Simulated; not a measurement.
**Nudged elastic band, with input and output: HfNH$_{3}$Cl$_{2}$F**

System: HfNH$_{3}$Cl$_{2}$F, multiplicity 2.
Method: UKS PBE0-D4/def2-SVP.

It belongs to a series of runs on one base structure; here: band between the two ends. Figures and captions count atoms from 1; the log counts them from 0 in places.

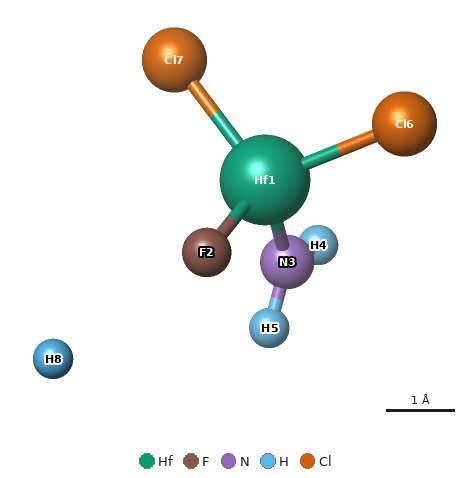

Fig. 1: The starting structure (ball-and-stick view, seen at a tilt; atoms are numbered from 1 in the order of the input). Sticks mark near contacts. Bond lengths as drawn: Cl–Hf 2.36 Å, F–Hf 1.90 Å, Hf–N 2.00 Å and H–N 1.02 Å.

Results in brief:

- outcome: converged
- highest image above the start: 0.677 eV
- highest image above the end: 0.277 eV
- hardware: 4 threads of Intel Xeon (Granite Rapids), 32 GiB of memory available, shared host
- wall time: 6.7 min (CPU time 25 min)
- peak memory: 0.42 GiB

Notes:

Whether the highest image is a saddle point, and of what order, was not checked.

Input:
```yaml
crystal:
  periodic: [false, false, false]
  atoms:
    - { symbol: Hf, position_ang: [-0.02598, 0.034993, -0.225858] }
    - { symbol: F, position_ang: [-0.001918, 0.356933, 1.646329] }
    - { symbol: "N", position_ang: [1.897062, 0.007186, -0.770754] }
    - { symbol: H, position_ang: [2.248548, -0.134151, -1.716625] }
    - { symbol: H, position_ang: [2.690057, 0.131927, -0.143863] }
    - { symbol: Cl, position_ang: [-1.11187, 1.742485, -1.435638] }
    - { symbol: Cl, position_ang: [-0.982981, -2.048934, -0.774166] }
    - { symbol: H, position_ang: [0.164883, -0.09044, 4.861473] }
magnetization:
  spin_polarized: true
  initial_magnetization: 1
basis:
  gaussian: { orbitals: def2-SVP }
hamiltonian:
  xc: pbe0
  dispersion: d4
neb:
  order_check: false
  images: 5
  f_tol: 0.05
  max_iterations: 60
  final_atoms:
    - { symbol: Hf, position_ang: [0.35797737, -0.19751186, 0.14748572] }
    - { symbol: F, position_ang: [-0.72903909, -0.29042552, 2.29428465] }
    - { symbol: "N", position_ang: [1.86627396, 0.00953935, -1.14813382] }
    - { symbol: H, position_ang: [2.23606216, -0.72419044, -1.75062823] }
    - { symbol: H, position_ang: [2.43568369, 0.84565058, -1.26982925] }
    - { symbol: Cl, position_ang: [-0.04672995, 2.07120081, 0.96757849] }
    - { symbol: Cl, position_ang: [-0.50396476, -2.36991101, -0.18335354] }
    - { symbol: H, position_ang: [-0.73846238, 0.65564707, 2.38349398] }
  initial_path:
    images:
      - { positions_ang: [[-0.02598, 0.034993, -0.225858], [-0.001918, 0.356933, 1.646329], [1.897062, 0.007186, -0.770754], [2.248548, -0.134151, -1.716625], [2.690057, 0.131927, -0.143863], [-1.11187, 1.742485, -1.435638], [-0.982981, -2.048934, -0.774166], [0.164883, -0.09044, 4.861473]] }
      - { positions_ang: [[-0.01760031, 0.01919169, -0.14946971], [0.00218762, 0.25032023, 1.84179565], [1.95778192, 0.00479234, -0.76168479], [2.36214124, -0.39437328, -1.44660026], [2.64898039, 0.39487892, -0.40884058], [-1.14806272, 1.83105029, -1.24870211], [-1.04306514, -2.06696068, -0.77738645], [0.11543799, -0.03890051, 4.39178626]] }
      - { positions_ang: [[-0.00922062, 0.00339039, -0.07308142], [0.00629324, 0.14370746, 2.0372623], [2.01850185, 0.00239868, -0.75261559], [2.47573448, -0.65459556, -1.17657553], [2.60790379, 0.65783083, -0.67381816], [-1.18425543, 1.91961559, -1.06176623], [-1.10314928, -2.08498736, -0.7806069], [0.06599298, 0.01263898, 3.92209953]] }
      - { positions_ang: [[-0.00084094, -0.01241092, 0.00330686], [0.01039885, 0.03709468, 2.23272895], [2.07922177, 5.02e-06, -0.74354638], [2.58932771, -0.91481784, -0.90655079], [2.56682718, 0.92078275, -0.93879574], [-1.22044815, 2.00818088, -0.87483034], [-1.16323342, -2.10301404, -0.78382734], [0.01654798, 0.06417847, 3.45241279]] }
      - { positions_ang: [[0.11876517, -0.07411123, 0.05136648], [-0.23608046, -0.07207872, 2.25324752], [2.00823917, 0.00318313, -0.87840886], [2.47157253, -0.85127538, -1.18790994], [2.52311269, 0.8957387, -1.04914024], [-0.82920875, 2.02918753, -0.26069407], [-0.9434772, -2.19197969, -0.58366941], [-0.23512214, 0.26133467, 3.09610652]] }
      - { positions_ang: [[0.23837127, -0.13581155, 0.0994261], [-0.48255978, -0.18125212, 2.27376608], [1.93725656, 0.00636124, -1.01327134], [2.35381735, -0.78773291, -1.46926908], [2.47939819, 0.87069464, -1.15948475], [-0.43796935, 2.05019417, 0.35344221], [-0.72372098, -2.28094535, -0.38351147], [-0.48679226, 0.45849087, 2.73980025]] }
      - { positions_ang: [[0.35797737, -0.19751186, 0.14748572], [-0.72903909, -0.29042552, 2.29428465], [1.86627396, 0.00953935, -1.14813382], [2.23606216, -0.72419044, -1.75062823], [2.43568369, 0.84565058, -1.26982925], [-0.04672995, 2.07120081, 0.96757849], [-0.50396476, -2.36991101, -0.18335354], [-0.73846238, 0.65564707, 2.38349398]] }
```

Launched with:
```bash
dft run input.yaml --threads 4 --pin off --max-ram 5120MiB --backend cpu --events-out ev --progress --plain --runs-dir out
```

Log:
```
Engine: dft, x86_64-unknown-linux-gnu
Functional definition: PBE0
  parameter a = 0.25
  parameter kappa = 0.804
  parameter beta = 0.06672455060314922
  exchange = (1 - a)*pbe_x(kappa = kappa, mu = beta*pi^2/3) + a*exact_x
  correlation = pbe_c(beta = beta)
1145 factors; integrals over basis functions are off by at most 4.2e-4 eV
mean field evaluation 1: about -30580.8469 eV, gradient 4.6e1 eV
mean field evaluation 2: about -30546.8361 eV, gradient 9.9e1 eV
mean field evaluation 4: about -30588.9865 eV, gradient 3.5e0 eV
mean field evaluation 8: about -30589.0897 eV, gradient 2.8e-1 eV
mean field evaluation 16: about -30589.0901 eV, gradient 2.3e-4 eV
mean field -30589.09011404 eV, -1124.1283276611 hartree, gradient 6.2e-5 eV, S^2 0.750000; 0 other end points of the search recorded, 0 dependent functions left out
the calculation of the forces begins
reference -30589.09017611 eV, -1124.1283299421 hartree; 33, 32 occupied and 78, 79 virtual orbitals, 1145 factors
1147 factors; integrals over basis functions are off by at most 1.6e-3 eV
mean field evaluation 32: about -30588.6887 eV, gradient 1.1e-2 eV
mean field -30588.68870625 eV, -1124.1135761968 hartree, gradient 4.8e-5 eV, S^2 0.753153; 2 other end points of the search recorded, 0 dependent functions left out
[... from here on the field's lines of each further geometry are left out, up to the last ...]
NEB iter   1: max|band force component| = 1.262e1 eV/Å  barrier→ = 2.6396 eV  barrier← = 2.2394 eV  Δτ_max = 0.2000 Å  (395 SCF iters)
NEB iter   2: max|band force component| = 9.094e-1 eV/Å  barrier→ = 1.8139 eV  barrier← = 1.4137 eV  Δτ_max = 0.2000 Å  (212 SCF iters)
NEB iter   3: max|band force component| = 1.582e0 eV/Å  barrier→ = 1.4373 eV  barrier← = 1.0371 eV  Δτ_max = 0.1038 Å  (203 SCF iters)
NEB iter   4: max|band force component| = 2.101e0 eV/Å  barrier→ = 1.3787 eV  barrier← = 0.9786 eV  Δτ_max = 0.0504 Å  (191 SCF iters)
NEB iter   5: max|band force component| = 1.760e0 eV/Å  barrier→ = 1.1339 eV  barrier← = 0.7337 eV  Δτ_max = 0.0495 Å  (182 SCF iters)
NEB iter   6: max|band force component| = 1.480e0 eV/Å  barrier→ = 0.9813 eV  barrier← = 0.5811 eV  Δτ_max = 0.0999 Å  (187 SCF iters)
NEB iter   7: max|band force component| = 1.360e0 eV/Å  barrier→ = 0.7670 eV  barrier← = 0.3668 eV  Δτ_max = 0.0499 Å  (184 SCF iters)
NEB iter   8: max|band force component| = 9.269e-1 eV/Å  barrier→ = 0.7135 eV  barrier← = 0.3134 eV  Δτ_max = 0.1001 Å  (187 SCF iters)
NEB iter   9: max|band force component| = 4.466e-1 eV/Å  barrier→ = 0.7051 eV  barrier← = 0.3049 eV  CI = image 4  Δτ_max = 0.1954 Å  (178 SCF iters)
NEB iter  10: max|band force component| = 9.214e-1 eV/Å  barrier→ = 0.7074 eV  barrier← = 0.3073 eV  CI = image 4  Δτ_max = 0.1010 Å  (176 SCF iters)
NEB iter  11: max|band force component| = 1.193e0 eV/Å  barrier→ = 0.7120 eV  barrier← = 0.3118 eV  CI = image 4  Δτ_max = 0.1987 Å  (178 SCF iters)
NEB iter  12: max|band force component| = 1.333e0 eV/Å  barrier→ = 0.7021 eV  barrier← = 0.3019 eV  CI = image 4  Δτ_max = 0.1951 Å  (178 SCF iters)
NEB iter  13: max|band force component| = 1.707e0 eV/Å  barrier→ = 0.7786 eV  barrier← = 0.3785 eV  CI = image 4  Δτ_max = 0.2000 Å  (176 SCF iters)
NEB iter  14: max|band force component| = 3.529e0 eV/Å  barrier→ = 1.2307 eV  barrier← = 0.8305 eV  CI = image 4  Δτ_max = 0.1989 Å  (187 SCF iters)
NEB iter  15: max|band force component| = 3.439e0 eV/Å  barrier→ = 1.3384 eV  barrier← = 0.9382 eV  CI = image 4  Δτ_max = 0.1973 Å  (185 SCF iters)
NEB iter  16: max|band force component| = 3.354e0 eV/Å  barrier→ = 1.3887 eV  barrier← = 0.9885 eV  CI = image 4  Δτ_max = 0.2000 Å  (186 SCF iters)
NEB iter  17: max|band force component| = 3.596e0 eV/Å  barrier→ = 1.4489 eV  barrier← = 1.0487 eV  CI = image 4  Δτ_max = 0.2000 Å  (187 SCF iters)
NEB iter  18: max|band force component| = 3.837e0 eV/Å  barrier→ = 1.4750 eV  barrier← = 1.0748 eV  CI = image 4  Δτ_max = 0.2000 Å  (182 SCF iters)
NEB iter  19: max|band force component| = 3.910e0 eV/Å  barrier→ = 1.4300 eV  barrier← = 1.0299 eV  CI = image 4  Δτ_max = 0.2000 Å  (180 SCF iters)
NEB iter  20: max|band force component| = 3.697e0 eV/Å  barrier→ = 1.3102 eV  barrier← = 0.9101 eV  CI = image 4  Δτ_max = 0.2000 Å  (178 SCF iters)
NEB iter  21: max|band force component| = 3.035e0 eV/Å  barrier→ = 1.1534 eV  barrier← = 0.7533 eV  CI = image 4  Δτ_max = 0.2000 Å  (177 SCF iters)
NEB iter  22: max|band force component| = 2.048e0 eV/Å  barrier→ = 0.9991 eV  barrier← = 0.5989 eV  CI = image 4  Δτ_max = 0.2000 Å  (176 SCF iters)
NEB iter  23: max|band force component| = 1.582e0 eV/Å  barrier→ = 0.8845 eV  barrier← = 0.4844 eV  CI = image 4  Δτ_max = 0.1992 Å  (179 SCF iters)
NEB iter  24: max|band force component| = 1.346e0 eV/Å  barrier→ = 0.8284 eV  barrier← = 0.4282 eV  CI = image 4  Δτ_max = 0.1963 Å  (171 SCF iters)
NEB iter  25: max|band force component| = 1.382e0 eV/Å  barrier→ = 0.8073 eV  barrier← = 0.4071 eV  CI = image 4  Δτ_max = 0.1000 Å  (177 SCF iters)
NEB iter  26: max|band force component| = 1.048e0 eV/Å  barrier→ = 0.7723 eV  barrier← = 0.3721 eV  CI = image 4  Δτ_max = 0.1978 Å  (174 SCF iters)
NEB iter  27: max|band force component| = 5.526e-1 eV/Å  barrier→ = 0.7263 eV  barrier← = 0.3261 eV  CI = image 4  Δτ_max = 0.1904 Å  (175 SCF iters)
NEB iter  28: max|band force component| = 4.387e-1 eV/Å  barrier→ = 0.7047 eV  barrier← = 0.3045 eV  CI = image 4  Δτ_max = 0.1942 Å  (178 SCF iters)
NEB iter  29: max|band force component| = 2.288e0 eV/Å  barrier→ = 0.8406 eV  barrier← = 0.4405 eV  CI = image 5  Δτ_max = 0.1002 Å  (180 SCF iters)
NEB iter  30: max|band force component| = 2.500e0 eV/Å  barrier→ = 0.7201 eV  barrier← = 0.3200 eV  CI = image 5  Δτ_max = 0.2000 Å  (176 SCF iters)
NEB iter  31: max|band force component| = 2.316e0 eV/Å  barrier→ = 0.9260 eV  barrier← = 0.5258 eV  CI = image 4  Δτ_max = 0.2000 Å  (183 SCF iters)
NEB iter  32: max|band force component| = 7.220e-1 eV/Å  barrier→ = 0.7716 eV  barrier← = 0.3715 eV  CI = image 4  Δτ_max = 0.1986 Å  (181 SCF iters)
NEB iter  33: max|band force component| = 1.013e0 eV/Å  barrier→ = 0.6946 eV  barrier← = 0.2944 eV  CI = image 4  Δτ_max = 0.1005 Å  (185 SCF iters)
NEB iter  34: max|band force component| = 3.554e-1 eV/Å  barrier→ = 0.6783 eV  barrier← = 0.2781 eV  CI = image 4  Δτ_max = 0.1942 Å  (179 SCF iters)
NEB iter  35: max|band force component| = 4.536e-1 eV/Å  barrier→ = 0.6779 eV  barrier← = 0.2777 eV  CI = image 4  Δτ_max = 0.0997 Å  (183 SCF iters)
NEB iter  36: max|band force component| = 1.234e-1 eV/Å  barrier→ = 0.6779 eV  barrier← = 0.2777 eV  CI = image 4  Δτ_max = 0.1865 Å  (183 SCF iters)
NEB iter  37: max|band force component| = 2.908e-1 eV/Å  barrier→ = 0.6773 eV  barrier← = 0.2772 eV  CI = image 4  Δτ_max = 0.0911 Å  (184 SCF iters)
NEB iter  38: max|band force component| = 4.335e-1 eV/Å  barrier→ = 0.6778 eV  barrier← = 0.2776 eV  CI = image 4  Δτ_max = 0.0472 Å  (182 SCF iters)
NEB iter  39: max|band force component| = 1.464e-1 eV/Å  barrier→ = 0.6769 eV  barrier← = 0.2768 eV  CI = image 4  Δτ_max = 0.0348 Å  (184 SCF iters)
NEB iter  40: max|band force component| = 1.982e-1 eV/Å  barrier→ = 0.6771 eV  barrier← = 0.2769 eV  CI = image 4  Δτ_max = 0.0173 Å  (178 SCF iters)
the calculation of the forces begins
reference -30588.59218950 eV, -1124.1100292718 hartree; 33, 32 occupied and 78, 79 virtual orbitals, 1147 factors
1148 factors; integrals over basis functions are off by at most 9.5e-4 eV
mean field -30588.41379725 eV, -1124.1034734774 hartree, gradient 1.7e-5 eV, S^2 0.752893; 3 other end points of the search recorded, 0 dependent functions left out
the calculation of the forces begins
reference -30588.41385322 eV, -1124.1034755344 hartree; 33, 32 occupied and 78, 79 virtual orbitals, 1148 factors
NEB iter  41: max|band force component| = 4.949e-2 eV/Å  barrier→ = 0.6769 eV  barrier← = 0.2767 eV  CI = image 4  Δτ_max = 0.0000 Å  (373 SCF iters)
```

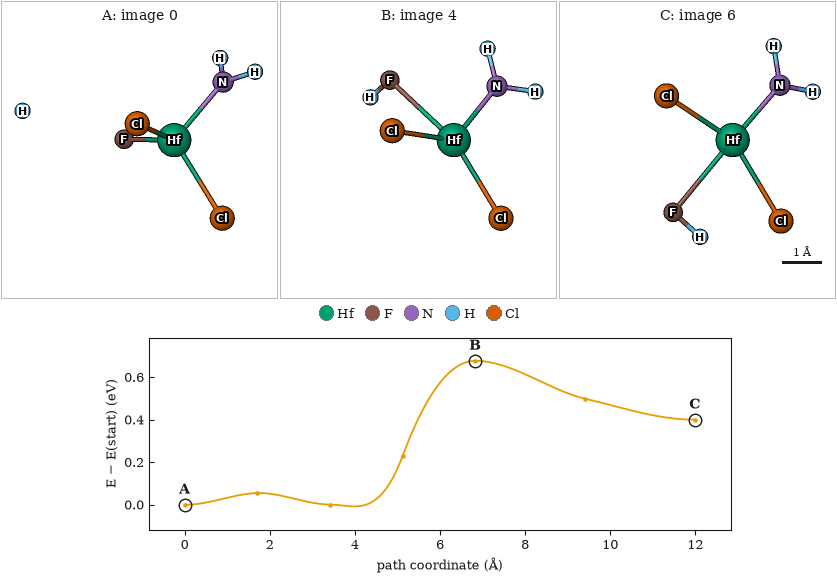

Fig. 2: Images of the last band (counted from 0; ball-and-stick, seen at a tilt) above the energy along the path; the line is a cubic interpolation that uses the forces. The highest image is number 4, 0.677 eV above the start and 0.277 eV above the end (the climbing image); the end lies 0.400 eV above the start. A further maximum stands at image 1, 0.055 eV from the start, so the path isn't one elementary step. The path is 11.99 Å long. The band converged in 41 iterations.

```
Total energy: -30588.56689752 eV, -1124.1090998085 hartree
Atom 0 at    -0.181034     0.231076    -0.183571 Å, force    -0.000009    -0.003892     0.003223 eV/Å
Atom 1 at     0.664613    -0.928620     1.817130 Å, force    -0.000343     0.000574    -0.000926 eV/Å
Atom 2 at     1.823250     0.196686    -0.420394 Å, force     0.002055     0.012116    -0.013168 eV/Å
Atom 3 at     2.493960    -0.466594    -0.038899 Å, force    -0.002746    -0.004063     0.004287 eV/Å
Atom 4 at     2.306594     0.788460    -1.095388 Å, force     0.000197    -0.005346     0.005286 eV/Å
Atom 5 at    -0.981229     2.154761    -1.263779 Å, force    -0.000413     0.001226    -0.000401 eV/Å
Atom 6 at    -1.738541    -1.557772     0.050429 Å, force     0.001477     0.000069     0.000209 eV/Å
Atom 7 at     0.490188    -0.417999     2.575369 Å, force    -0.000218    -0.000684     0.001490 eV/Å
Dipole moment:     0.735690    -0.019551     0.610029 e Å
this run last wrote the band of iteration 41 to [file]
```

The last band as extended XYZ (Å, eV, eV/Å):
```
8
Properties=species:S:1:pos:R:3:forces:R:3 image=0 energy=-30589.24374
Hf   -0.0260    0.0350   -0.2259    0.0027  -0.0030   0.0005
F    -0.0019    0.3569    1.6463    0.0009   0.0025  -0.0022
N     1.8971    0.0072   -0.7708    0.0023  -0.0009  -0.0063
H     2.2485   -0.1342   -1.7166   -0.0040   0.0006   0.0089
H     2.6901    0.1319   -0.1439    0.0002   0.0002  -0.0007
Cl   -1.1119    1.7425   -1.4356   -0.0015   0.0002   0.0003
Cl   -0.9830   -2.0489   -0.7742   -0.0001   0.0013  -0.0003
H     0.1649   -0.0904    4.8615   -0.0004  -0.0008  -0.0002
8
Properties=species:S:1:pos:R:3:forces:R:3 image=1 energy=-30589.18883
Hf   -0.1071   -0.0215   -0.2853   -0.0004  -0.0016  -0.0009
F    -0.3389    0.0169    1.6068   -0.0006   0.0020   0.0016
N     1.8540    0.0315   -0.6799    0.0019   0.0031  -0.0007
H     2.4560   -0.7799   -0.8082   -0.0020  -0.0019  -0.0041
H     2.4265    0.8725   -0.7302    0.0000  -0.0003   0.0063
Cl   -1.0508    1.9308   -1.1988    0.0000  -0.0009  -0.0014
Cl   -0.9229   -2.0560   -1.1382    0.0002  -0.0003   0.0008
H     0.5609    0.0057    4.6749    0.0009  -0.0001  -0.0017
8
Properties=species:S:1:pos:R:3:forces:R:3 image=2 energy=-30589.24292
Hf   -0.0878    0.0338   -0.2468   -0.0013  -0.0003  -0.0025
F    -0.1819    0.0056    1.6503   -0.0009   0.0009   0.0002
N     1.8663    0.0503   -0.6672    0.0204   0.0002  -0.0072
H     2.6193    0.0236    0.0182   -0.0075   0.0007   0.0083
H     2.2783    0.0840   -1.5984   -0.0123  -0.0011  -0.0017
Cl   -1.0627    1.9639   -1.1863    0.0003  -0.0006   0.0004
Cl   -1.0439   -1.8864   -1.2255    0.0007   0.0008  -0.0006
H     0.4902   -0.2749    4.6967    0.0006  -0.0005   0.0033
8
Properties=species:S:1:pos:R:3:forces:R:3 image=3 energy=-30589.01502
Hf   -0.1176    0.0835   -0.1893    0.0135  -0.0140   0.0264
F    -0.1431    0.1247    1.7042   -0.2862   0.3679  -0.0699
N     1.8598    0.0947   -0.4913   -0.0102  -0.0698  -0.0688
H     2.5252   -0.3529    0.1380    0.0047  -0.0137  -0.0346
H     2.3745    0.6346   -1.1838    0.0001  -0.0747  -0.0802
Cl   -1.0018    1.8814   -1.4353   -0.0115   0.0075   0.0816
Cl   -1.2616   -1.9472   -0.5522    0.1300  -0.0715  -0.2088
H     0.6425   -0.5188    3.4507    0.1595  -0.1317   0.3542
8
Properties=species:S:1:pos:R:3:forces:R:3 image=4 energy=-30588.56684
Hf   -0.1810    0.2311   -0.1836    0.0000  -0.0039   0.0032
F     0.6646   -0.9286    1.8171   -0.0003   0.0006  -0.0009
N     1.8233    0.1967   -0.4204    0.0021   0.0121  -0.0132
H     2.4940   -0.4666   -0.0389   -0.0027  -0.0041   0.0043
H     2.3066    0.7885   -1.0954    0.0002  -0.0053   0.0053
Cl   -0.9812    2.1548   -1.2638   -0.0004   0.0012  -0.0004
Cl   -1.7385   -1.5578    0.0504    0.0015   0.0001   0.0002
H     0.4902   -0.4180    2.5754   -0.0002  -0.0007   0.0015
8
Properties=species:S:1:pos:R:3:forces:R:3 image=5 energy=-30588.74490
Hf    0.2180    0.3436    0.1086   -0.0011  -0.0017   0.0414
F    -0.1518   -0.0692    2.3786   -0.0081   0.0820  -0.0021
N     1.9260    0.1052   -0.8974   -0.0194   0.0015  -0.0089
H     2.4731   -0.7498   -0.9727    0.0061   0.0037  -0.0234
H     2.4012    0.8491   -1.4056    0.0302  -0.0093  -0.0252
Cl   -0.7717    2.3985   -0.4704    0.0068   0.0033   0.0202
Cl   -0.7298   -1.9181    0.5067    0.0345  -0.0135   0.0101
H    -0.4872   -0.9593    2.1930   -0.0489  -0.0660  -0.0121
8
Properties=species:S:1:pos:R:3:forces:R:3 image=6 energy=-30588.84356
Hf    0.3580   -0.1975    0.1475    0.0212   0.0078  -0.0032
F    -0.7290   -0.2904    2.2943    0.0063  -0.0172  -0.0216
N     1.8663    0.0095   -1.1481   -0.0168  -0.0054   0.0134
H     2.2361   -0.7242   -1.7506   -0.0027   0.0070   0.0041
H     2.4357    0.8457   -1.2698   -0.0036  -0.0056   0.0006
Cl   -0.0467    2.0712    0.9676   -0.0007   0.0052  -0.0001
Cl   -0.5040   -2.3699   -0.1834   -0.0040  -0.0002   0.0069
H    -0.7385    0.6556    2.3835    0.0003   0.0084  -0.0001
```
